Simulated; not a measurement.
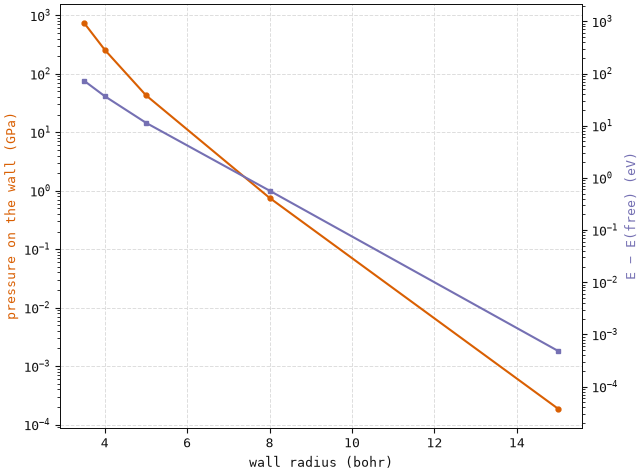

A free Pa atom in the configuration [Rn] 5f2 6d1 7s2. It is put inside a hard spherical wall of varying radius. Method: scalar-relativistic Kohn-Sham, r2SCAN, spin-unpolarised, spherical densities, finite nucleus; computed with the in-house radial solver. The plot shows the pressure on the wall (left axis) and the energy above the free species (right axis).

### Read the pressure and the energy cost of confinement.

The pressure grows from 0.00019 GPa at 15 bohr through 43 GPa at 5 bohr to 740 GPa at 3.5 bohr, and the energy above the free species from 0.000483 eV through 11.4 eV to 72.6 eV. The pressure is −dE/dV with V = 4πR³/3.

Cost: 7 timed runs behind this took 0.14 to 0.15 s of wall time each (median 0.14 s), on one thread (processor not recorded).
